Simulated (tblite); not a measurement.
C3H7B: geometry relaxation

The run: geometry relaxation of C3H7B, SMILES BCC=C. Method and program: GFN2-xTB geometry optimisation, gas phase (tblite 0.8.0).

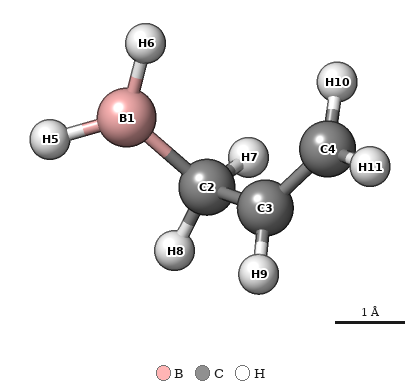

**Figure 1.** The input geometry (ball-and-stick view, seen at a tilt; atoms are numbered from 1 in the order of the input). Bond lengths as drawn: B–C 1.60 Å, B–H 1.17 to 1.19 Å, C–C 1.34 to 1.48 Å and C–H 1.08 to 1.11 Å.

Results in brief

```csv
quantity,value
outcome,converged
total energy,−303.9823 eV
hardware,"1 CPU thread, shared host"
peak memory,0.18 GiB
```

Input file
```
{"job": {"xc": "GFN2-xTB", "basis": "xTB", "kind": "relax"}, "charge": 0, "multiplicity": 1}
B      1.557800     0.191600     0.336900
C      0.459800    -0.774900    -0.312300
C     -0.645500    -0.000300    -0.923700
C     -1.605600     0.593500    -0.197200
H      2.657300     0.195200    -0.061400
H      1.244000     0.915300     1.221400
H      0.070300    -1.464100     0.471500
H      0.968400    -1.383500    -1.082200
H     -0.698300     0.078300    -2.008200
H     -1.594300     0.516300     0.899400
H     -2.408600     1.135400    -0.672200
```

The first line tells a small driver script what to run in tblite; the rest is the geometry in Å.

Command:
```bash
OMP_NUM_THREADS=1 python <driver script> task.json out
```

Output
```
step      E/eV     max force
  0    -303.81407    1.739
  1    -303.85613    1.196
  2    -303.87439    0.383
  3    -303.88184    0.268
  4    -303.88800    0.144
  5    -303.88975    0.114
  6    -303.89220    0.157
  7    -303.89399    0.151
  8    -303.89524    0.095
  9    -303.89604    0.095
 10    -303.89697    0.108
 11    -303.89795    0.124
 12    -303.89867    0.088
 13    -303.89904    0.046
 14    -303.89930    0.055
 15    -303.89965    0.083
 16    -303.90011    0.080
 17    -303.90058    0.076
 18    -303.90104    0.060
 19    -303.90164    0.097
 20    -303.90256    0.148
 21    -303.90383    0.152
 22    -303.90526    0.150
 23    -303.90668    0.119
 24    -303.90821    0.156
 25    -303.91044    0.231
 26    -303.91342    0.229
 27    -303.91575    0.126
 28    -303.91675    0.086
 29    -303.91726    0.136
 30    -303.91793    0.090
 31    -303.91860    0.062
 32    -303.91915    0.063
 33    -303.91970    0.067
 34    -303.92038    0.069
 35    -303.92149    0.079
 36    -303.92315    0.095
 37    -303.92483    0.096
 38    -303.92609    0.081
 39    -303.92738    0.085
 40    -303.92840    0.097
 41    -303.92936    0.096
 42    -303.93016    0.069
 43    -303.93122    0.081
 44    -303.93199    0.081
 45    -303.93341    0.062
 46    -303.93426    0.057
 47    -303.93483    0.056
 48    -303.93516    0.052
 49    -303.93547    0.048
 50    -303.93571    0.048
 51    -303.93586    0.028
 52    -303.93597    0.027
 53    -303.93608    0.027
 54    -303.93625    0.027
 55    -303.93644    0.029
 56    -303.93660    0.033
 57    -303.93678    0.039
 58    -303.93708    0.048
 59    -303.93760    0.063
 60    -303.93820    0.086
 61    -303.93887    0.103
 62    -303.93955    0.104
 63    -303.94058    0.112
 64    -303.94141    0.095
 65    -303.94343    0.126
 66    -303.94642    0.122
 67    -303.94609    0.283
 68    -303.94984    0.132
 69    -303.95180    0.186
 70    -303.95608    0.311
 71    -303.96054    0.202
 72    -303.96482    0.164
 73    -303.96660    0.117
 74    -303.96710    0.101
 75    -303.96771    0.084
 76    -303.96926    0.115
 77    -303.97058    0.124
 78    -303.97154    0.103
 79    -303.97182    0.121
 80    -303.97271    0.070
 81    -303.97323    0.054
 82    -303.97407    0.040
 83    -303.97425    0.038
 84    -303.97445    0.045
 85    -303.97464    0.049
 86    -303.97494    0.052
 87    -303.97524    0.046
 88    -303.97552    0.045
 89    -303.97579    0.051
 90    -303.97614    0.058
 91    -303.97672    0.070
 92    -303.97761    0.085
 93    -303.97864    0.100
 94    -303.97841    0.206
 95    -303.97995    0.096
 96    -303.98060    0.042
 97    -303.98094    0.073
 98    -303.98129    0.119
 99    -303.98167    0.054
100    -303.98197    0.038
101    -303.98211    0.024
102    -303.98218    0.027
103    -303.98223    0.017
104    -303.98226    0.016
105    -303.98228    0.013
106    -303.98230    0.011
107    -303.98232    0.009
108    -303.98233    0.008
109    -303.98233    0.007
110    -303.98234    0.005
111    -303.98234    0.003
112    -303.98234    0.002
```

Trajectory as extended XYZ (Å, eV, eV/Å), 12 frames, from step=0 to step=112
```
11
Properties=species:S:1:pos:R:3:forces:R:3 step=0 energy=-303.81407
B     1.5578    0.1916    0.3369   -0.4280   0.1100   0.2550
C     0.4598   -0.7749   -0.3123    1.1970  -0.5800   0.1140
C    -0.6455   -0.0003   -0.9237   -1.4880   0.7210   0.5380
C    -1.6056    0.5935   -0.1972    0.7720  -0.5890  -0.1400
H     2.6573    0.1952   -0.0614   -0.0370   0.0070   0.0320
H     1.2440    0.9153    1.2214    0.1140  -0.2210  -0.2940
H     0.0703   -1.4641    0.4715    0.1490   0.4430  -0.4640
H     0.9684   -1.3835   -1.0822   -0.4640   0.0140   0.2580
H    -0.6983    0.0783   -2.0082    0.2340  -0.0350   0.2330
H    -1.5943    0.5163    0.8994   -0.1220   0.1450  -0.7310
H    -2.4086    1.1354   -0.6722    0.0730  -0.0160   0.1990
11
Properties=species:S:1:pos:R:3:forces:R:3 step=10 energy=-303.89697
B     1.5557    0.1916    0.3302    0.0220  -0.0150  -0.0230
C     0.4956   -0.7792   -0.3241   -0.0090   0.0140  -0.0030
C    -0.6563    0.0035   -0.9041   -0.0020  -0.0140   0.0240
C    -1.6095    0.5802   -0.1930    0.0820  -0.0290  -0.0640
H     2.6642    0.2082   -0.0438   -0.0100   0.0050   0.0140
H     1.2292    0.9023    1.2016   -0.0120  -0.0320  -0.0640
H     0.0945   -1.4275    0.4607    0.0200   0.0080   0.0090
H     0.9176   -1.4215   -1.1000   -0.0380   0.0320   0.0630
H    -0.6535    0.0803   -1.9860   -0.0290   0.0620   0.0830
H    -1.6227    0.5310    0.8836   -0.0110  -0.0380  -0.0170
H    -2.4094    1.1338   -0.6531   -0.0140   0.0070  -0.0210
11
Properties=species:S:1:pos:R:3:forces:R:3 step=20 energy=-303.90256
B     1.5677    0.1886    0.3109   -0.0130  -0.0010  -0.0270
C     0.4976   -0.7836   -0.3198   -0.0340  -0.0150  -0.0340
C    -0.6483    0.0123   -0.8928   -0.0060   0.0010  -0.0110
C    -1.6188    0.5678   -0.1881    0.1180  -0.0540  -0.0720
H     2.6803    0.1963   -0.0483   -0.0100  -0.0070   0.0100
H     1.2163    0.9147    1.1574    0.0490   0.0220  -0.0150
H     0.1056   -1.4075    0.4898   -0.0200   0.0070  -0.0220
H     0.8987   -1.4512   -1.0862   -0.0480   0.0740   0.0540
H    -0.6340    0.1447   -1.9695    0.0610  -0.0270   0.0750
H    -1.6631    0.4840    0.8848   -0.0410  -0.0230  -0.0050
H    -2.3966    1.1367   -0.6662   -0.0550   0.0220   0.0460
11
Properties=species:S:1:pos:R:3:forces:R:3 step=30 energy=-303.91793
B     1.5965    0.1925    0.2548    0.0120  -0.0350   0.0220
C     0.4790   -0.7870   -0.2767   -0.0010   0.0070  -0.0260
C    -0.6203    0.0528   -0.8646    0.0150   0.0340   0.0070
C    -1.6604    0.5122   -0.1922    0.0390  -0.0580  -0.0560
H     2.7093    0.1084   -0.0915    0.0080  -0.0170  -0.0110
H     1.2791    1.0345    1.0002    0.0320   0.0110   0.0270
H     0.0688   -1.3527    0.5653    0.0240   0.0260  -0.0230
H     0.8402   -1.5012   -1.0194   -0.0500   0.0220   0.0390
H    -0.4768    0.3293   -1.9012   -0.0110   0.0170  -0.0060
H    -1.8191    0.2533    0.8406   -0.0180   0.0240   0.0460
H    -2.3909    1.1607   -0.6434   -0.0490  -0.0310  -0.0200
11
Properties=species:S:1:pos:R:3:forces:R:3 step=40 energy=-303.92840
B     1.6559    0.1822    0.2341    0.0080  -0.0430   0.0180
C     0.4735   -0.7434   -0.2474    0.0000   0.0070  -0.0050
C    -0.6073    0.1101   -0.8436    0.0140  -0.0040   0.0310
C    -1.7115    0.4610   -0.2138   -0.0880  -0.0170  -0.0360
H     2.7524    0.0007   -0.1221    0.0540  -0.0060  -0.0040
H     1.4149    1.0742    0.9498    0.0040   0.0030   0.0100
H     0.0456   -1.2623    0.6165    0.0630   0.0240  -0.0090
H     0.7786   -1.5030   -0.9703   -0.0050   0.0400   0.0110
H    -0.4157    0.4776   -1.8418    0.0160  -0.0470  -0.0750
H    -1.9164    0.1350    0.7905   -0.0440  -0.0430   0.0630
H    -2.4646    1.0705   -0.6799   -0.0230   0.0870  -0.0040
11
Properties=species:S:1:pos:R:3:forces:R:3 step=50 energy=-303.93571
B     1.7048    0.1743    0.2214   -0.0150  -0.0090   0.0020
C     0.4745   -0.7018   -0.2345    0.0030  -0.0050  -0.0020
C    -0.6179    0.1388   -0.8266   -0.0380   0.0210   0.0200
C    -1.7622    0.4261   -0.2332    0.0240  -0.0120  -0.0100
H     2.7917   -0.0801   -0.1263    0.0020  -0.0020   0.0230
H     1.5132    1.0869    0.9271    0.0120   0.0100  -0.0210
H     0.0727   -1.1937    0.6578    0.0170  -0.0120  -0.0190
H     0.7471   -1.4823   -0.9481   -0.0070   0.0090   0.0040
H    -0.4055    0.5352   -1.8123    0.0000  -0.0060   0.0210
H    -2.0083    0.0492    0.7466    0.0190   0.0040  -0.0030
H    -2.5049    1.0501   -0.7000   -0.0150   0.0040  -0.0150
11
Properties=species:S:1:pos:R:3:forces:R:3 step=61 energy=-303.93887
B     1.7382    0.1677    0.1955    0.0220  -0.0130   0.0330
C     0.4729   -0.6757   -0.2187    0.0320   0.0230  -0.0060
C    -0.6208    0.1751   -0.7854   -0.0040  -0.0210  -0.0110
C    -1.8061    0.3802   -0.2446    0.0230   0.0930   0.0390
H     2.8172   -0.2087   -0.0542   -0.0070   0.0000   0.0360
H     1.5875    1.1745    0.7713    0.0130   0.0010  -0.0180
H     0.1020   -1.1696    0.6869   -0.0070   0.0040  -0.0390
H     0.7125   -1.4597   -0.9405    0.0000  -0.0310   0.0130
H    -0.3738    0.6521   -1.7234    0.0060   0.0140  -0.0850
H    -2.0932   -0.0579    0.6951   -0.0160  -0.0670   0.0500
H    -2.5310    1.0248   -0.7100   -0.0630  -0.0020  -0.0110
11
Properties=species:S:1:pos:R:3:forces:R:3 step=71 energy=-303.96054
B     1.7413    0.1621    0.2188    0.0150   0.0480   0.0130
C     0.4819   -0.6425   -0.2671    0.0070   0.0230  -0.0350
C    -0.6469    0.1903   -0.7851   -0.1420  -0.0470  -0.0150
C    -1.8156    0.3911   -0.1983    0.1240  -0.0300  -0.1560
H     2.7673   -0.3903    0.3241   -0.0180   0.0140   0.0440
H     1.6486    1.2977    0.4806    0.0470  -0.0040   0.0060
H     0.1451   -1.2437    0.5832   -0.0450  -0.0060   0.0390
H     0.7747   -1.3592   -1.0408   -0.0470  -0.0310   0.0070
H    -0.4363    0.6481   -1.7441   -0.0740   0.0720   0.0070
H    -2.0717   -0.0532    0.7479    0.0530  -0.0460   0.0690
H    -2.5830    1.0023   -0.6473    0.0810   0.0050   0.0200
11
Properties=species:S:1:pos:R:3:forces:R:3 step=81 energy=-303.97323
B     1.7333    0.1663    0.2248   -0.0320  -0.0190   0.0290
C     0.4815   -0.6280   -0.2983   -0.0270   0.0010  -0.0280
C    -0.6533    0.1946   -0.8150    0.0000   0.0070  -0.0270
C    -1.7978    0.3790   -0.1839    0.0040  -0.0110   0.0050
H     2.6917   -0.4330    0.5235    0.0150   0.0070   0.0000
H     1.7011    1.3267    0.3550    0.0200   0.0110  -0.0210
H     0.1246   -1.2463    0.5327    0.0150  -0.0070   0.0360
H     0.7850   -1.3380   -1.0729    0.0410  -0.0280  -0.0220
H    -0.4820    0.6658   -1.7758   -0.0020   0.0120   0.0380
H    -1.9976   -0.0792    0.7724   -0.0050   0.0150  -0.0170
H    -2.5810    0.9948   -0.5905   -0.0280   0.0120   0.0070
11
Properties=species:S:1:pos:R:3:forces:R:3 step=91 energy=-303.97672
B     1.7451    0.1637    0.2073    0.0190  -0.0430   0.0140
C     0.4743   -0.6208   -0.2844   -0.0130  -0.0120  -0.0100
C    -0.6527    0.2204   -0.7950    0.0270  -0.0110   0.0030
C    -1.8181    0.3558   -0.1891    0.0260  -0.0120   0.0260
H     2.6620   -0.4472    0.6051   -0.0300   0.0270  -0.0140
H     1.7809    1.3312    0.1963    0.0130   0.0070  -0.0110
H     0.1209   -1.2498    0.5396   -0.0370   0.0270   0.0310
H     0.7783   -1.3347   -1.0589    0.0050   0.0530  -0.0450
H    -0.4484    0.7595   -1.7129   -0.0200  -0.0240   0.0340
H    -2.0351   -0.1673    0.7290   -0.0200  -0.0030   0.0030
H    -2.6017    0.9919   -0.5650    0.0290  -0.0080  -0.0320
11
Properties=species:S:1:pos:R:3:forces:R:3 step=101 energy=-303.98211
B     1.7700    0.1535    0.1905   -0.0050   0.0010   0.0060
C     0.4667   -0.6049   -0.2554    0.0050   0.0010  -0.0010
C    -0.6540    0.2534   -0.7453   -0.0090   0.0060   0.0060
C    -1.8454    0.3241   -0.1807    0.0100  -0.0100  -0.0130
H     2.6053   -0.4346    0.7607   -0.0210  -0.0060  -0.0050
H     1.9288    1.2832   -0.0642   -0.0010  -0.0030  -0.0040
H     0.0998   -1.2743    0.5277    0.0220   0.0050  -0.0070
H     0.7839   -1.2626   -1.0762   -0.0010  -0.0030   0.0050
H    -0.4309    0.8601   -1.6138    0.0080   0.0000   0.0050
H    -2.0998   -0.2667    0.6848    0.0050   0.0020   0.0080
H    -2.6192    0.9714   -0.5562   -0.0120   0.0070  -0.0010
11
Properties=species:S:1:pos:R:3:forces:R:3 step=112 energy=-303.98234
B     1.7704    0.1533    0.1886    0.0000   0.0000   0.0010
C     0.4664   -0.6029   -0.2556    0.0000  -0.0010   0.0000
C    -0.6547    0.2571   -0.7418    0.0010   0.0010   0.0010
C    -1.8474    0.3207   -0.1795   -0.0010   0.0000   0.0000
H     2.5871   -0.4295    0.7894    0.0000  -0.0010   0.0000
H     1.9481    1.2718   -0.0997    0.0000   0.0010  -0.0010
H     0.1024   -1.2775    0.5235    0.0000   0.0000   0.0000
H     0.7849   -1.2548   -1.0806    0.0010  -0.0010  -0.0010
H    -0.4288    0.8709   -1.6044    0.0000   0.0010  -0.0010
H    -2.1004   -0.2761    0.6824    0.0000   0.0000   0.0010
H    -2.6226    0.9696   -0.5504    0.0000  -0.0010   0.0000
```

The GFN2-xTB geometry optimisation behind this (11 atoms in its input) took 0.35 s (wall time) on one thread of Arm Neoverse V1. The machine was shared with other jobs, which can slow a run.
